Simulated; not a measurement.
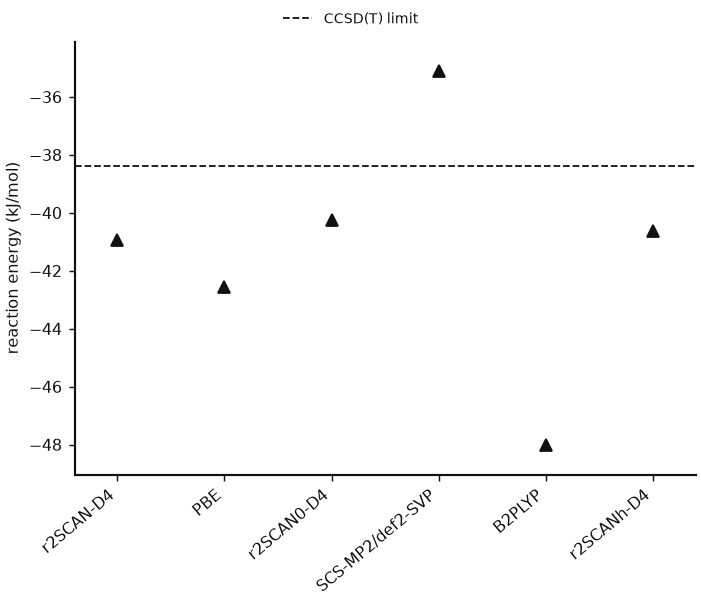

Electronic reaction energy of Si₃NH₆F (F[Si]N([SiH3])[SiH3]) [singlet] + CH₄O (CO) → CH₃FOSi (CO[Si]F) [singlet] + Si₂NH₇ ([SiH3]N[SiH3]) (SMILES in brackets) at several levels (functionals in def2-TZVPP unless a basis is named), isolated molecules at PBE0-D4 triple-zeta geometries, minima by their frequencies, no zero-point or thermal terms. The line is frozen-core CCSD(T) at the basis limit (MP2 extrapolated from triple and quadruple zeta, plus CCSD(T) less MP2 in a smaller set). B2PLYP holds a correlation term that converges slowly with the basis, so part of the distance to the limit is basis error. No dispersion term is added to PBE and B2PLYP. The distance of SCS-MP2/def2-SVP to the limit includes basis error.

What range do the values span, the line included?

Answer. From −48.0 kJ/mol (B2PLYP) to −35.1 kJ/mol (SCS-MP2/def2-SVP).

Which level comes closest to the line (CCSD(T) limit), and which misses most?

Answer. Closest r2SCAN0-D4 (−40.3 kJ/mol), against −38.4 kJ/mol; farthest B2PLYP (−48.0 kJ/mol).

Note: one conformer of each flexible molecule.
